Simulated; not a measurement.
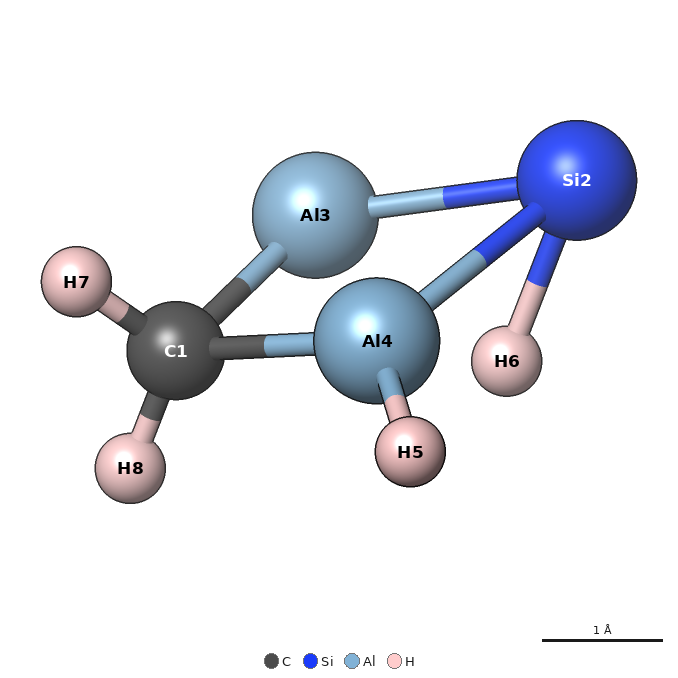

The atoms are numbered. The geometry was computed by an optimisation with PBE-D4/def2-SVP. No frequency run is at hand to confirm it as a minimum.

List the bonds and their lengths.

```tsv
bond	length (Å)
C1–Al3	1.962
C1–Al4	2.045
C1–H7	1.114
C1–H8	1.110
Si2–Al3	2.398
Si2–Al4	2.528
Si2–H6	1.684
Al4–H5	1.599
```

Timing: the calculation behind this (8 atoms in its input) needed 36 s of wall time on 2 threads of AMD EPYC 7R13. The host was shared, and the program was a development build.
